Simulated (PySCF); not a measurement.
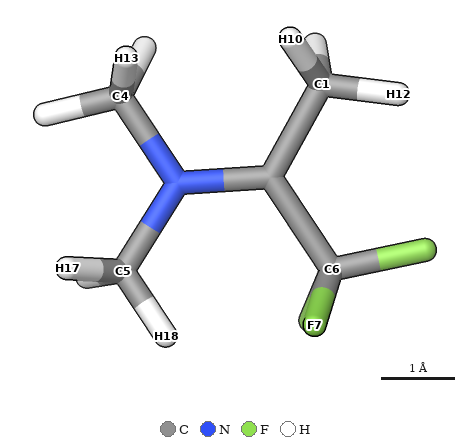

The input geometry (stick view, seen on its broad side; atoms are numbered from 1 in the order of the input).

# Spin–spin coupling calculation, with input and output: C5H9F3N (charge +1)

System: C5H9F3N, charge +1.
Method: KT2/6-31G indirect spin-spin coupling, non-relativistic, gas phase (PySCF 2.14.0).

The geometry comes from this level: GFN2-xTB. It belongs to a series of runs on one base structure; here: KT2/6-31G; guess atom. Figures and captions count atoms from 1; the log counts them from 0 in places.

**The input**
```
{"job": {"kind": "j", "xc": "KT2", "basis": "6-31G", "scf": {"guess": "atom"}}, "charge": 1, "multiplicity": 1}
C     -1.121617     0.315655     1.508136
C     -0.627802     0.009620     0.158351
N      0.625307     0.019175    -0.143214
C      1.606992     0.296695     0.877805
C      1.179234    -0.230867    -1.448455
C     -1.666769    -0.360400    -0.915798
F     -1.667134     0.534653    -1.906526
F     -1.380867    -1.555464    -1.440144
F     -2.887101    -0.417856    -0.415598
H     -0.668156     1.231254     1.893693
H     -0.846223    -0.482692     2.205331
H     -2.204796     0.415142     1.532178
H      1.520786     1.328220     1.227485
H      1.469642    -0.361223     1.737637
H      2.607794     0.150984     0.478874
H      1.750817    -1.162284    -1.426236
H      1.866279     0.579846    -1.699489
H      0.434854    -0.304141    -2.235686
```

The first line tells a small driver script what to run in PySCF; the rest is the geometry in Å.

Machine: 1 CPU thread, shared host.

Command:
```bash
OMP_NUM_THREADS=1 python <driver script> task.json out
```

**What the program printed**
```
final grid: 150192 points
cycle   1  E = -557.6406489382  dE =  2.554e+00  |g| = 1.213e+00  |ddm| = 4.387e+00
cycle   2  E = -557.1774685082  dE =  4.632e-01  |g| = 1.918e+00  |ddm| = 2.728e+00
cycle   3  E = -557.9215218553  dE = -7.441e-01  |g| = 4.196e-01  |ddm| = 1.931e+00
cycle   4  E = -557.9632308515  dE = -4.171e-02  |g| = 1.394e-01  |ddm| = 5.210e-01
cycle   5  E = -557.9673104320  dE = -4.080e-03  |g| = 4.813e-02  |ddm| = 1.396e-01
cycle   6  E = -557.9678265634  dE = -5.161e-04  |g| = 9.507e-03  |ddm| = 6.542e-02
cycle   7  E = -557.9678488030  dE = -2.224e-05  |g| = 2.218e-03  |ddm| = 1.437e-02
cycle   8  E = -557.9678500082  dE = -1.205e-06  |g| = 4.366e-04  |ddm| = 3.082e-03
cycle   9  E = -557.9678500528  dE = -4.459e-08  |g| = 1.471e-04  |ddm| = 6.697e-04
cycle  10  E = -557.9678500587  dE = -5.906e-09  |g| = 2.975e-05  |ddm| = 2.128e-04
cycle  11  E = -557.9678500588  dE = -9.572e-11  |g| = 2.056e-05  |ddm| = 4.490e-05
converged SCF energy = -557.9678500588

Indirect spin-spin couplings (Hz)
  i      j    bonds     total        FC       PSO       DSO        SD
  0 C    6 F    3      0.891     0.669     0.708    -0.154    -0.333
  0 C    7 F    3      1.011     0.623     0.808    -0.177    -0.242
  0 C    8 F    3      2.128     3.697    -1.801     0.202     0.030
  0 C    9 H    1    148.909   147.068     0.939     0.902         -
  0 C   10 H    1    147.262   145.399     0.960     0.903         -
  0 C   11 H    1    158.700   157.049     0.735     0.916         -
  0 C   12 H    4     -1.722    -1.808    -0.086     0.173         -
  0 C   13 H    4     -0.819    -0.975    -0.113     0.269         -
  0 C   14 H    4      1.143     1.371     0.109    -0.336         -
  0 C   15 H    4     -2.053    -1.872     0.109    -0.290         -
  0 C   16 H    4     -1.538    -1.348     0.104    -0.294         -
  0 C   17 H    4     -0.414    -0.211     0.085    -0.288         -
  1 C    6 F    2     25.861    24.118    -0.082     0.295     1.531
  1 C    7 F    2     26.818    24.640     0.459     0.302     1.418
  1 C    8 F    2     40.409    35.856     2.418     0.274     1.860
  1 C    9 H    2     -7.267    -7.148    -0.223     0.104         -
  1 C   10 H    2     -8.474    -8.542    -0.061     0.130         -
  1 C   11 H    2     -3.940    -3.565    -0.504     0.130         -
  1 C   12 H    3      9.426     9.685    -0.284     0.024         -
  1 C   13 H    3      7.652     7.885    -0.340     0.107         -
  1 C   14 H    3      7.420     7.906    -0.013    -0.473         -
  1 C   15 H    3     11.518    11.836    -0.052    -0.266         -
  1 C   16 H    3     10.462    10.826    -0.023    -0.341         -
  1 C   17 H    3      2.678     2.961    -0.475     0.192         -
  2 N    6 F    3      1.330    -0.030     0.200    -0.049     1.209
  2 N    7 F    3      1.360     0.182     0.211    -0.067     1.034
  2 N    8 F    3     -2.377     0.558    -1.977     0.107    -1.066
  2 N    9 H    3     -4.536    -4.676     0.177    -0.037         -
  2 N   10 H    3     -5.942    -6.066     0.125    -0.001         -
  2 N   11 H    3     -4.901    -5.076     0.020     0.155         -
  2 N   12 H    2      4.457     4.538    -0.069    -0.012         -
  2 N   13 H    2      3.524     3.554    -0.019    -0.011         -
  2 N   14 H    2      0.609     0.562     0.056    -0.009         -
  2 N   15 H    2      4.548     4.632    -0.054    -0.031         -
  2 N   16 H    2      3.682     3.735    -0.023    -0.030         -
  2 N   17 H    2      1.068     0.995     0.101    -0.029         -
  3 C    6 F    4      0.875     1.083     0.005    -0.209    -0.004
  3 C    7 F    4      0.460     0.600     0.047    -0.195     0.007
  3 C    8 F    4      2.294     1.769     0.395    -0.250     0.379
  3 C    9 H    4     -0.846    -1.006    -0.119     0.279         -
  3 C   10 H    4     -1.884    -1.953    -0.075     0.144         -
  3 C   11 H    4      1.055     1.247     0.122    -0.314         -
  3 C   12 H    1    155.122   153.806     0.447     0.869         -
  3 C   13 H    1    155.715   154.388     0.449     0.877         -
  3 C   14 H    1    159.920   158.651     0.423     0.845         -
  3 C   15 H    3      1.826     1.865    -0.020    -0.019         -
  3 C   16 H    3      3.500     3.480    -0.052     0.072         -
  3 C   17 H    3      8.456     8.786     0.133    -0.463         -
  4 C    6 F    4      3.973     3.406     0.712     0.185    -0.330
  4 C    7 F    4      3.447     3.024     0.608     0.228    -0.413
  4 C    9 H    4     -1.852    -1.654     0.075    -0.273         -
  4 C   10 H    4     -2.460    -2.270     0.088    -0.278         -
  4 C   11 H    4      0.200     0.427     0.115    -0.343         -
  4 C   12 H    3      1.897     2.125     0.071    -0.299         -
  4 C   13 H    3      2.942     3.217     0.089    -0.364         -
  4 C   14 H    3      5.150     5.018    -0.096     0.228         -
  4 C   15 H    1    157.780   156.468     0.401     0.911         -
  4 C   16 H    1    157.987   156.668     0.416     0.903         -
  4 C   17 H    1    156.457   155.064     0.350     1.043         -
  5 C    6 F    1   -357.195  -333.960   -31.630     1.774     6.621
  5 C    7 F    1   -356.122  -332.701   -31.803     1.780     6.603
  5 C    8 F    1   -344.164  -312.607   -38.278     1.775     4.945
  5 C    9 H    3      4.347     4.351     0.107    -0.111         -
  5 C   10 H    3      2.669     2.617     0.058    -0.007         -
  5 C   11 H    3      4.352     4.092    -0.112     0.373         -
  5 C   12 H    4     -2.897    -2.867     0.089    -0.119         -
  5 C   13 H    4     -2.272    -2.261     0.085    -0.096         -
  5 C   14 H    4      0.943     1.033     0.123    -0.214         -
  5 C   15 H    4     -2.618    -2.600     0.025    -0.043         -
  5 C   16 H    4     -2.126    -2.067     0.065    -0.124         -
  6 F    7 F    2    119.395    33.857     8.367     0.296    76.875
  6 F    8 F    2     80.259    51.560   -34.505     0.234    62.970
  6 F    9 H    4      1.469     1.747     0.597    -0.579    -0.296
  6 F   10 H    4     -3.218    -2.733     0.799    -1.371     0.086
  6 F   11 H    4      0.781     0.454     0.981    -0.437    -0.218
  6 F   12 H    5      3.409     3.568     0.202    -0.428     0.068
  6 F   13 H    5      1.106     1.411     0.526    -1.042     0.211
  6 F   14 H    5     -0.640    -0.196     0.394    -0.843     0.004
  6 F   16 H    5      1.390     1.517     0.098    -0.049    -0.176
  6 F   17 H    5      3.052     2.281    -1.979     2.462     0.288
  7 F    8 F    2     62.553    49.774   -46.675     0.254    59.200
  7 F    9 H    4     -1.141    -0.707     0.815    -1.374     0.124
  7 F   11 H    4      0.816     0.863     1.047    -0.876    -0.218
  7 F   12 H    5      1.737     2.069     0.536    -1.057     0.189
  7 F   13 H    5      2.286     2.417     0.206    -0.410     0.072
  7 F   14 H    5     -0.197     0.167     0.362    -0.718    -0.007
  7 F   15 H    5      0.394     0.168    -0.342     0.524     0.044
  7 F   16 H    5      0.942     1.332     0.550    -0.935    -0.006
  7 F   17 H    5      6.923     6.379    -1.811     2.205     0.151
  8 F    9 H    4      1.858     2.514     0.251    -0.798    -0.109
  8 F   10 H    4     -0.448     0.157    -0.203    -0.258    -0.144
  8 F   11 H    4      2.194     2.266    -2.135     2.201    -0.138
  8 F   12 H    5     -0.974    -0.565     0.403    -0.783    -0.028
  8 F   13 H    5     -0.857    -0.537     0.400    -0.669    -0.050
  8 F   14 H    5      1.171     1.672     0.600    -1.142     0.042
  8 F   15 H    5     -1.470    -0.750     0.478    -1.194    -0.004
  8 F   16 H    5     -1.433    -0.697     0.546    -1.294     0.011
  8 F   17 H    5     -0.921     0.185    -0.029    -1.095     0.019
  9 H   10 H    2    -32.980   -32.151     0.985    -1.814         -
  9 H   11 H    2    -20.059   -18.926     0.852    -1.985         -
  9 H   12 H    5      3.444     2.011    -1.074     2.507         -
  9 H   13 H    5      6.366     5.891    -0.398     0.873         -
  9 H   14 H    5     -0.752    -0.045     0.401    -1.108         -
  9 H   15 H    5      6.460     7.195     0.496    -1.230         -
  9 H   16 H    5      4.022     4.444     0.229    -0.651         -
  9 H   17 H    5     -0.465     0.217     0.417    -1.099         -
 10 H   11 H    2    -25.342   -24.389     0.882    -1.835         -
 10 H   12 H    5      8.839     8.927     0.025    -0.113         -
 10 H   13 H    5      4.281     2.961    -0.995     2.315         -
 10 H   15 H    5      9.868    10.286     0.205    -0.623         -
 10 H   16 H    5      7.257     8.008     0.497    -1.249         -
 10 H   17 H    5     -0.520     0.209     0.452    -1.181         -
 11 H   12 H    5      0.739     1.267     0.376    -0.904         -
 11 H   13 H    5     -0.662    -0.080     0.438    -1.020         -
 11 H   14 H    5      0.238     1.200     0.630    -1.593         -
 11 H   15 H    5     -0.834    -0.027     0.503    -1.310         -
 11 H   16 H    5      0.455     1.232     0.481    -1.258         -
 11 H   17 H    5     -0.814    -0.102     0.432    -1.144         -
 12 H   13 H    2    -28.696   -27.566     0.894    -2.024         -
 12 H   14 H    2    -23.728   -22.408     0.853    -2.172         -
 12 H   15 H    4     -4.643    -3.612     0.647    -1.678         -
 12 H   16 H    4     -4.009    -3.872    -0.068    -0.069         -
 12 H   17 H    4     -0.252     0.696     0.564    -1.512         -
 13 H   14 H    2    -21.667   -20.293     0.818    -2.192         -
 13 H   15 H    4     -3.956    -3.582     0.092    -0.466         -
 13 H   16 H    4     -2.435    -1.397     0.631    -1.669         -
 14 H   15 H    4     -0.186    -0.836    -0.571     1.221         -
 14 H   16 H    4     -0.348    -1.200    -0.712     1.564         -
 15 H   16 H    2    -29.766   -28.680     0.946    -2.033         -
 15 H   17 H    2    -22.800   -21.883     0.745    -1.662         -
 16 H   17 H    2    -21.583   -20.600     0.721    -1.704         -
```

**Summary**

- outcome: converged
- total energy: −557.967850 hartree
- HOMO: −13.33 eV
- LUMO: −8.34 eV
- wall time: 19 s
- peak memory: 0.49 GiB

Settings chosen away from the usual ones: KT2/6-31G; guess atom.

Hardware used: one thread of Arm Neoverse V2. The machine was shared with other jobs.
